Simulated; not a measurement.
# Cr(110) / 4.5 Å / 3 layers V(110) / 5.5 Å / Cr(110) under bias

Does scattering inside the middle film matter for Cr(110) / 4.5 Å / 3 layers V(110) / 5.5 Å / Cr(110)?

Method: plane-wave DFT, PBE, PAW files; density and current solved under bias between two reservoirs (Landauer), atoms on ideal sites; PAW set soft_1.

### 1. Starting point

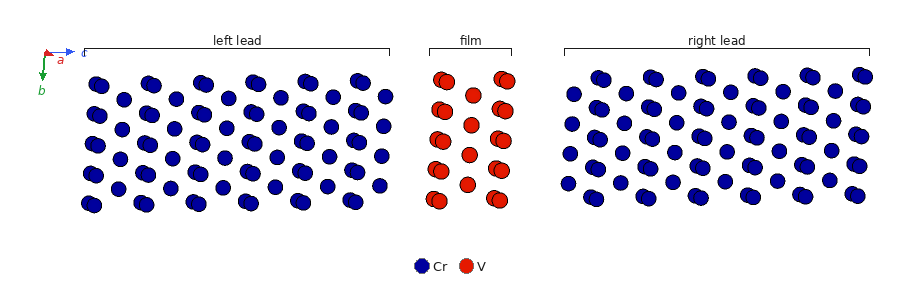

The starting structure, seen from the side, with the c axis across the page (chromium blue, vanadium red). 1×4×1 cells are drawn. Some periodic images of atoms are drawn too.

The cell holds 27 atoms: 24 Cr and 3 V. Its edges and angles: a = 2.498 Å, b = 2.498 Å, c = 73.574 Å, α = 90.0°, β = 90.0°, γ = 109.5°. It derives from Cr and V. Regions: left lead, 12 atoms (12 Cr); right lead, 12 atoms (12 Cr); film, 3 atoms (3 V). Vacuum lies along c.

### 2. With a voltage probe of 100 meV

The density is solved on a 8×8 mesh with one point along the slab's normal, since vacuum closes the cell; the transmission takes a finer 16×16 mesh, because tunnelling weighs small parts of the zone. The current is taken at 300 K, and the energy step of 0.036 eV resolves that Fermi function; the density is filled with the wider smearing of 0.1 eV, which the coarser mesh needs. The outer part of each lead acts as a reservoir. The middle film gets a voltage probe: a level width of 0.1 eV and a Fermi level of its own, at which no net current enters it.

The input, input.yaml:

```yaml
crystal:
  lattice:
    - [1.44195, -2.0392252463, 0.0]
    - [1.44195, 2.0392252463, 0.0]
    - [0.0, 0.0, 73.5744790611]
  atoms:
    - { symbol: Cr, position: [0.0, 0.0, 0.0951416862] }
    - { symbol: Cr, position: [0.5, 0.5, 0.1228581617] }
    - { symbol: Cr, position: [0.0, 0.0, 0.1505746372] }
    - { symbol: Cr, position: [0.5, 0.5, 0.1782911127] }
    - { symbol: Cr, position: [0.0, 0.0, 0.2060075882] }
    - { symbol: Cr, position: [0.5, 0.5, 0.2337240637] }
    - { symbol: Cr, position: [0.0, 0.0, 0.2614405392] }
    - { symbol: Cr, position: [0.5, 0.5, 0.2891570147] }
    - { symbol: Cr, position: [0.0, 0.0, 0.3168734902] }
    - { symbol: Cr, position: [0.5, 0.5, 0.3445899657] }
    - { symbol: Cr, position: [0.0, 0.0, 0.3723064412] }
    - { symbol: Cr, position: [0.5, 0.5, 0.4000229167] }
    - { symbol: V, position: [0.0, 0.0, 0.4611854293] }
    - { symbol: V, position: [0.5, 0.5, 0.4932041653] }
    - { symbol: V, position: [0.0, 0.0, 0.5252229013] }
    - { symbol: Cr, position: [0.5, 0.5, 0.5999770833] }
    - { symbol: Cr, position: [0.0, 0.0, 0.6276935588] }
    - { symbol: Cr, position: [0.5, 0.5, 0.6554100343] }
    - { symbol: Cr, position: [0.0, 0.0, 0.6831265098] }
    - { symbol: Cr, position: [0.5, 0.5, 0.7108429853] }
    - { symbol: Cr, position: [0.0, 0.0, 0.7385594608] }
    - { symbol: Cr, position: [0.5, 0.5, 0.7662759363] }
    - { symbol: Cr, position: [0.0, 0.0, 0.7939924118] }
    - { symbol: Cr, position: [0.5, 0.5, 0.8217088873] }
    - { symbol: Cr, position: [0.0, 0.0, 0.8494253628] }
    - { symbol: Cr, position: [0.5, 0.5, 0.8771418383] }
    - { symbol: Cr, position: [0.0, 0.0, 0.9048583138] }
kpoints:
  mp_grid: { grid: [8, 8, 1] }
hamiltonian:
  xc: pbe
  pseudopotentials: { kind: paw, paw: { folder: soft_1 } }
scf:
  occupations: { method: fermi_dirac, width: 0.1 }
  max_iter: 80
output:
  current_voltage:
    leads: [[5, 7], [20, 22]]
    bias: [0.5]
    kmesh: [16, 16]
    de: 0.036
    electrode_ends: [11, 15]
    voltage_probe: { sites: [12, 14], broadening: 0.1 }
  write_potential: true
  write_density: true
  volumetric_format: npy
```

On the command line:

```
$ dft run input.yaml --threads 4 --pin off --max-ram 15360MiB --backend cpu --events-out ev --progress --plain --runs-dir out
```

Numbers of over 12 decimals in the logs are rounded to 6 here.

What it wrote:

```text
Engine: dft, aarch64-unknown-linux-gnu
Pseudopotentials: kind: paw
Pseudopotential: Cr, paw, valence charge 14, recommended cutoff 420 eV (normal), soft_1/Cr.paw
Pseudopotential: V, paw, valence charge 13, recommended cutoff 420 eV (normal), soft_1/V.paw
Functional definition: PBE
  parameter kappa = 0.804
  parameter beta = 0.066725
  exchange = pbe_x(kappa = kappa, mu = beta*pi^2/3)
  correlation = pbe_c(beta = beta)
Crystal: 27 atoms, lattice volume = 432.686 Å³
Basis set: ecut = 420 eV, 8395 PW (Γ)
Bands: 225, of which v1, the nominal top of the filled ones, is band 188 counted from 1 (187 counted from 0)
Symmetry: 4 space group operations
Space group: Cmm2 (ITA 35), of the structure as read, at distance tolerance 7.6e-5 Å
k-points: 21 of 64
Non-local potential: Cr, projectors of the file, l = 0: 3, l = 1: 2, l = 2: 3, l = 3: 1
Non-local potential: V, projectors of the file, l = 0: 3, l = 1: 2, l = 2: 3, l = 3: 1
PAW form: soft (Blöchl's): semilocal exchange-correlation on the pseudo side does not see the compensation charge
PAW one-centre angular grid: Cr, 590 points (default); XC on 64 Gauss nodes
PAW one-centre angular grid: V, 590 points (default); XC on 64 Gauss nodes
Initial wavefunctions: pseudopotential atomic-orbital guess
Functional: x = pbe(κ = 0.804, μ = 0.219515), c = pbe(β = 0.066725)
SCF iter   1: F=—  HF=-89853.281909 eV  |F-HF|=—  |Δ(HF+E_count)|=         —  Δρ=2.81e-1  dr2=8.87e3  ethr=3.10e-3  ⟨swp⟩=8.6  Hψ=20881  notcnv=0
preconditioner: auto → LDOS  [metal: Δε(μ)=0.004 eV  Ē_g=4.115 eV  σ=0.100 eV  W_gap=0.01  n_scr=62 (ndim 8)  ℏωp=22.5 eV  f_vac=0.195  D(μ)=25.22/eV (n_scr^D=298)  β→1.0]
SCF iter   2: F=—  HF=-89940.874864 eV  |F-HF|=—  |Δ(HF+E_count)|=    8.76e1  Δρ=4.29e-1  dr2=1.47e3  ethr=3.10e-3  ⟨swp⟩=5.0  Hψ=49820  notcnv=0  defer=94
automatic band count: the SCF goes on with 262 bands, as 225 were too few: the levels above may hold too much charge
SCF iter   3: F=—  HF=-89818.976191 eV  |F-HF|=—  |Δ(HF+E_count)|=    1.22e2  Δρ=1.61e-1  dr2=1.69e2  ethr=3.10e-3  ⟨swp⟩=3.0  Hψ=14511  notcnv=0  defer=128
SCF iter   4: F=—  HF=-89800.633104 eV  |F-HF|=—  |Δ(HF+E_count)|=    1.83e1  Δρ=1.19e-1  dr2=7.47e2  ethr=3.10e-3  ⟨swp⟩=3.8  Hψ=14725  notcnv=0  defer=101  recentre
SCF iter   5: F=—  HF=-89796.502158 eV  |F-HF|=—  |Δ(HF+E_count)|=    4.13e0  Δρ=2.16e-2  dr2=3.31e1  ethr=3.10e-3  ⟨swp⟩=2.8  Hψ=10480  notcnv=0  defer=120
SCF iter   6: F=—  HF=-89796.317430 eV  |F-HF|=—  |Δ(HF+E_count)|=   1.85e-1  Δρ=8.06e-3  dr2=1.69e0  ethr=3.10e-3  ⟨swp⟩=2.5  Hψ=7511  notcnv=0  defer=123
SCF iter   7: F=—  HF=-89796.290010 eV  |F-HF|=—  |Δ(HF+E_count)|=   2.74e-2  Δρ=2.63e-3  dr2=1.26e0  ethr=4.51e-4  ⟨swp⟩=2.5  Hψ=8845  notcnv=0  defer=107
SCF iter   8: F=—  HF=-89796.287008 eV  |F-HF|=—  |Δ(HF+E_count)|=   3.00e-3  Δρ=1.15e-3  dr2=2.42e-1  ethr=3.35e-4  ⟨swp⟩=1.9  Hψ=5819  notcnv=0  defer=107
SCF iter   9: F=—  HF=-89796.286392 eV  |F-HF|=—  |Δ(HF+E_count)|=   6.16e-4  Δρ=4.36e-4  dr2=1.27e-2  ethr=6.46e-5  ⟨swp⟩=1.8  Hψ=5792  notcnv=0  defer=106
SCF iter  10: F=—  HF=-89796.286058 eV  |F-HF|=—  |Δ(HF+E_count)|=   3.34e-4  Δρ=1.12e-4  dr2=1.46e-4  ethr=3.38e-6  ⟨swp⟩=2.0  Hψ=6988  notcnv=0  defer=106
SCF iter  11: F=—  HF=-89796.286122 eV  |F-HF|=—  |Δ(HF+E_count)|=   6.43e-5  Δρ=5.81e-5  dr2=1.68e-4  ethr=3.91e-8  ⟨swp⟩=2.1  Hψ=7531  notcnv=0  defer=106
SCF iter  12: F=—  HF=-89796.286134 eV  |F-HF|=—  |Δ(HF+E_count)|=   1.21e-5  Δρ=2.26e-5  dr2=7.55e-6  ethr=3.91e-8  ⟨swp⟩=1.5  Hψ=5554  notcnv=0  defer=106
SCF iter  13: F=—  HF=-89796.285929 eV  |F-HF|=—  |Δ(HF+E_count)|=   2.05e-4  Δρ=8.80e-6  dr2=1.27e-6  ethr=2.01e-9  ⟨swp⟩=2.0  Hψ=7864  notcnv=0  defer=106
SCF iter  14: F=—  HF=-89796.285929 eV  |F-HF|=—  |Δ(HF+E_count)|=   6.43e-8  Δρ=5.72e-6  dr2=1.14e-6  ethr=3.38e-10  ⟨swp⟩=2.4  Hψ=8119  notcnv=0  defer=106
SCF iter  15: F=—  HF=-89796.285929 eV  |F-HF|=—  |Δ(HF+E_count)|=   1.26e-8  Δρ=1.62e-6  dr2=1.06e-7  ethr=3.04e-10  ⟨swp⟩=1.9  Hψ=5846  notcnv=0  defer=106
SCF iter  16: F=-89796.285929 eV  HF=-89796.285929 eV  |F-HF|=8.77e-9  |Δ(HF+E_count)|=   1.20e-8  Δρ=6.08e-7  dr2=1.06e-8  ethr=2.67e-11  ⟨swp⟩=10.3  Hψ=17246  notcnv=0
SCF 1 converged in 16 iterations: F = -89796.285929 eV  dr2 = 1.06e-8
  greatest PAW one-centre occupation: 1.000 electrons in one spin orbital (limit 2), on the Cr atom at site 8 (counted from 0), in its partial waves of l = 0
bias +0 V, iteration  1: dr2 3.39e-2 eV, mean Fermi level 12.8606 eV
bias +0 V, iteration  2: dr2 7.26e-3 eV, mean Fermi level 12.8673 eV
bias +0 V, iteration  3: dr2 5.84e-4 eV, mean Fermi level 12.8635 eV
bias +0 V, iteration  4: dr2 7.43e-5 eV, mean Fermi level 12.8638 eV
bias +0 V, iteration  5: dr2 8.47e-6 eV, mean Fermi level 12.8639 eV
bias +0 V, iteration  6: dr2 7.70e-7 eV, mean Fermi level 12.8640 eV
bias +0 V, iteration  7: dr2 1.10e-7 eV, mean Fermi level 12.8641 eV
bias +0 V, iteration  8: dr2 1.05e-8 eV, mean Fermi level 12.8641 eV
transmission: 335 of 3285 steps passed
transmission: 658 of 3285 steps passed
[...]
transmission: 3285 of 3285 steps passed
bias +0.5 V, iteration  1: dr2 8.87e2 eV, mean Fermi level 12.8376 eV
bias +0.5 V, iteration  2: dr2 1.57e2 eV, mean Fermi level 12.8673 eV
bias +0.5 V, iteration  3: dr2 7.92e0 eV, mean Fermi level 12.8430 eV
bias +0.5 V, iteration  4: dr2 2.04e-1 eV, mean Fermi level 12.8629 eV
bias +0.5 V, iteration  5: dr2 1.01e-2 eV, mean Fermi level 12.8620 eV
bias +0.5 V, iteration  6: dr2 1.85e-3 eV, mean Fermi level 12.8619 eV
bias +0.5 V, iteration  7: dr2 3.36e-4 eV, mean Fermi level 12.8618 eV
bias +0.5 V, iteration  8: dr2 3.28e-5 eV, mean Fermi level 12.8615 eV
bias +0.5 V, iteration  9: dr2 8.10e-6 eV, mean Fermi level 12.8616 eV
bias +0.5 V, iteration 10: dr2 1.40e-6 eV, mean Fermi level 12.8616 eV
bias +0.5 V, iteration 11: dr2 8.19e-8 eV, mean Fermi level 12.8616 eV
transmission: 335 of 3285 steps passed
transmission: 658 of 3285 steps passed
[...]
transmission: 3285 of 3285 steps passed
bias +0.5 V, iteration  1: dr2 1.06e1 eV, mean Fermi level 12.8742 eV
bias +0.5 V, iteration  2: dr2 1.31e0 eV, mean Fermi level 12.8770 eV
bias +0.5 V, iteration  3: dr2 5.33e-2 eV, mean Fermi level 12.8749 eV
bias +0.5 V, iteration  4: dr2 3.96e-3 eV, mean Fermi level 12.8762 eV
bias +0.5 V, iteration  5: dr2 1.91e-4 eV, mean Fermi level 12.8760 eV
bias +0.5 V, iteration  6: dr2 6.98e-5 eV, mean Fermi level 12.8760 eV
bias +0.5 V, iteration  7: dr2 1.70e-5 eV, mean Fermi level 12.8760 eV
bias +0.5 V, iteration  8: dr2 2.26e-6 eV, mean Fermi level 12.8759 eV
bias +0.5 V, iteration  9: dr2 1.95e-7 eV, mean Fermi level 12.8759 eV
bias +0.5 V, iteration 10: dr2 3.70e-8 eV, mean Fermi level 12.8759 eV
transmission: 335 of 3285 steps passed
transmission: 658 of 3285 steps passed
[...]
transmission: 3285 of 3285 steps passed
bias +0.5 V, iteration  1: dr2 1.38e0 eV, mean Fermi level 12.8714 eV
bias +0.5 V, iteration  2: dr2 1.69e-1 eV, mean Fermi level 12.8702 eV
bias +0.5 V, iteration  3: dr2 2.11e-3 eV, mean Fermi level 12.8711 eV
bias +0.5 V, iteration  4: dr2 3.16e-4 eV, mean Fermi level 12.8704 eV
bias +0.5 V, iteration  5: dr2 2.74e-5 eV, mean Fermi level 12.8705 eV
bias +0.5 V, iteration  6: dr2 1.62e-5 eV, mean Fermi level 12.8705 eV
bias +0.5 V, iteration  7: dr2 3.38e-6 eV, mean Fermi level 12.8705 eV
bias +0.5 V, iteration  8: dr2 1.30e-7 eV, mean Fermi level 12.8705 eV
bias +0.5 V, iteration  9: dr2 1.10e-8 eV, mean Fermi level 12.8705 eV
transmission: 335 of 3285 steps passed
transmission: 658 of 3285 steps passed
[...]
transmission: 3285 of 3285 steps passed
WARN: The output density's exchange-correlation potential varies sharply where the density is thin. Do not read a vacuum level from v_tot or v_xc, or from such a field of the output density. On a cell that repeats whose density bears no net charge and no dipole along the vacuum's axis use v_es (v_loc + v_h of the components); under efield.dipole_correction with no amplitude use v_es + v_field, which holds any externa [...]
SCF converged after 16 iterations
Free energy (F): -89796.285929 eV
Harris-Foulkes:  -89796.285929 eV  (|F-HF|=8.77e-9)
Internal energy: -89795.478232 eV  (E = F + TS)
E sigma→0 (E₀):  -89795.882080 eV
Entropy (-TS):   -0.807696 eV (-29.915 meV/atom)
Fermi energy:    12.859044 eV
--- Per-component energies (eV) ---
  E_band       = -6220.553930
  E_kinetic    = 8126.724686
  E_local      = -511497.834414  (includes V_loc(G=0)·N_el)
  E_nonlocal   = 1254.361460
  E_hartree    = 253484.524534
  E_xc         = -3121.037885
  E_vxc        = -3969.245458  (∫ρ·V_xc dr)
  E_paw        = -32616.989303  (= ΣΔE_a)
  E_vpaw       = -7103.578326  (= ΣTr[D̂ρ^β])
  E_aug_tail   = 0.024339  (compensation charges beyond the density's cutoff)
  E_ewald      = 194574.748353
  E_smearing   = -0.807696  (= −TS)
  E_closure    = 0.000000  (closes the sum)
  Σ components = -89796.285929   (vs F -89796.285929, Δ=0.00e0)
--- Band table (eV; the first three rows and the last of 21) ---
  k-point 0: bands = [... 184 lower, 12.2612, 12.3724, 12.4205, 12.4218, 12.4576, 12.5131, 12.7152, 12.7161, ... 70 higher]
  k-point 1: bands = [... 184 lower, 12.3113, 12.3151, 12.3398, 12.4183, 12.4517, 12.4985, 12.4990, 12.5954, ... 70 higher]
  k-point 2: bands = [... 184 lower, 11.9196, 12.1983, 12.3262, 12.3739, 12.5335, 13.2406, 13.2459, 13.2461, ... 70 higher]
  k-point 20: bands = [... 184 lower, 13.4440, 13.6193, 13.6194, 13.7654, 13.7655, 13.7786, 13.8247, 13.8270, ... 70 higher]
--- Current–voltage curve ---
  leads      : [5, 7] from 7.00 to 29.43 and [20, 22] from 44.14 to 66.57 Å, reservoirs outside 21.27 and 52.30
  electrodes : end at 29.43 and 44.14 Å
  density    : 503 bands, filled at a thermal energy of 1.000e-1 eV; current at 300 K
  bias (V)   current (A)   every other point   every other energy   edges, levels   drop (V)   electrons moved   misfit (meV)   iterations
        +0      0.0000e0            0.0000e0             0.0000e0        0.0000e0     +0.000            0.00e0           53.8   8
      +0.5     2.0490e-6           1.8517e-6            2.0469e-6       2.3224e-8     +0.472           9.15e-4           60.4   30
  At 0 V the conductance is 5.3864e-6 S, 9.1591e13 S/m².
```

Run time: 28 min. Hardware: 4 threads of Arm Neoverse V2, shared host; peak memory 7.1 GiB.

This run has no spin polarisation, although Cr and V can carry a moment.

Numbers from this step:

| Property | Result |
| --- | --- |
| free energy | -89796.2859 eV |
| energy at zero smearing | -89795.8821 eV |
| Fermi energy | 12.86 eV |
| conductance at 0 V | 9.16e13 S/m² |
| conductance at 0 V per cell | 0.06952 G₀ |
| current at 0.5 V | 2.05e-6 A |
| voltage drop at 0.5 V | 0.4719 V |
| cell area | 5.881 Å² |
| I/V at the lowest positive bias, per cell | 0.05289 G₀ |

Cell area 5.881 Å². Table of current through one cell, I by bias:

| bias (V) | current through one cell, I (μA) |
| --- | --- |
| 0.000 | 0 |
| 0.500 | 2.05 |

Curves for up to five of the biases; the window between the two Fermi levels is ±V/2. Table of transmission per spin, zone mean by energy, zero at the mean Fermi level; read off at these points:

| energy (eV) | 0 V | 0.5 V |
| --- | --- | --- |
| -0.540 | - | 0.0167 |
| -0.432 | - | 0.0129 |
| -0.288 | 0.0153 | 0.0104 |
| -0.180 | 0.0127 | 0.00772 |
| -0.072 | 0.0120 | 0.00804 |
| -0.036 | 0.0189 | 0.00776 |
| 0.000 | 0.0180 | 0.00765 |
| 0.072 | 0.0155 | 0.00717 |
| 0.180 | 0.0110 | 0.00751 |
| 0.288 | 0.0108 | 0.00966 |
| 0.432 | - | 0.00667 |
| 0.540 | - | 0.00522 |

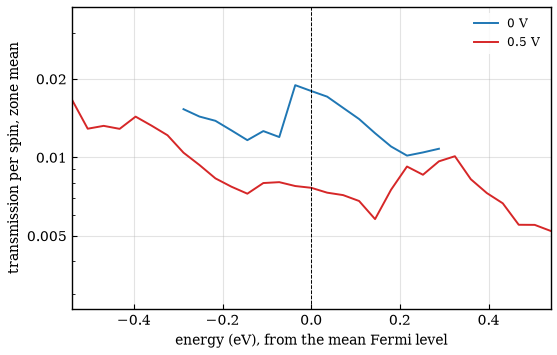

Transmission per spin, zone mean, plotted against energy.

Table of open channels of the leads at 0 V, zone mean by energy, zero at the Fermi level:

| energy (eV) | channels left | channels right |
| --- | --- | --- |
| -0.288 | 0.875 | 0.875 |
| -0.252 | 0.797 | 0.797 |
| -0.216 | 0.797 | 0.797 |
| -0.180 | 0.781 | 0.781 |
| -0.144 | 0.797 | 0.797 |
| -0.108 | 0.719 | 0.734 |
| -0.072 | 0.672 | 0.688 |
| -0.036 | 0.812 | 0.812 |
| 0.000 | 0.844 | 0.844 |
| 0.036 | 0.891 | 0.891 |
| 0.072 | 0.883 | 0.883 |
| 0.108 | 0.891 | 0.891 |
| 0.144 | 0.883 | 0.883 |
| 0.180 | 0.977 | 0.977 |
| 0.216 | 0.961 | 0.961 |
| 0.252 | 0.977 | 0.977 |
| 0.288 | 1.09 | 1.09 |

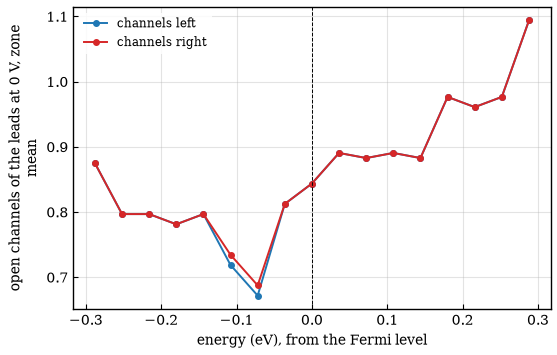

Open channels of the leads at 0 V, zone mean against energy.

Table of Hartree potential energy less that at 0 V, planar mean, 0.5 V by z:

| z (Å) | Hartree potential energy less that at 0 V, planar mean, 0.5 V (eV) |
| --- | --- |
| 0 | 0.00458 |
| 10 | 0.256 |
| 20 | 0.242 |
| 30 | 0.214 |
| 40 | -0.0798 |
| 50 | -0.230 |
| 60 | -0.240 |
| 70 | -0.171 |

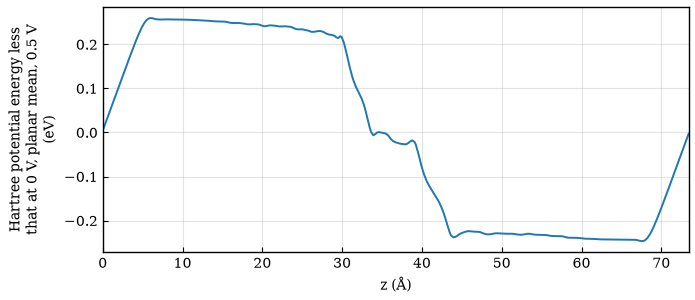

Hartree potential energy less that at 0 V, planar mean, 0.5 V against z.

The biased cycles converged, and the potential of a lead differs from one period to the next by at most 60 meV, more than the few hundredths of an eV wanted.

By hand: at 0.5 V the transmission averages 0.00758 per spin between −V/2 and V/2, so I ≈ G0 T V = 7.748×10⁻⁵ S × 0.00758 × 0.5 V = 2.9e-7 A, against 2.0e-6 A from the program's sum. The listed transmission is the coherent part alone; the rest of the current passes by way of the voltage probe.

[end of part 1 of 2]

[Logs are printed without paths, hosts, clocks, repeated set-up lines and the standing remarks that a program may print on its own settings, such as how far it seeks lower states.]

[Hosts, paths, dates, database ids (printed as entryN), source tags and the programs' standing remarks are cut or masked in the printed files.]
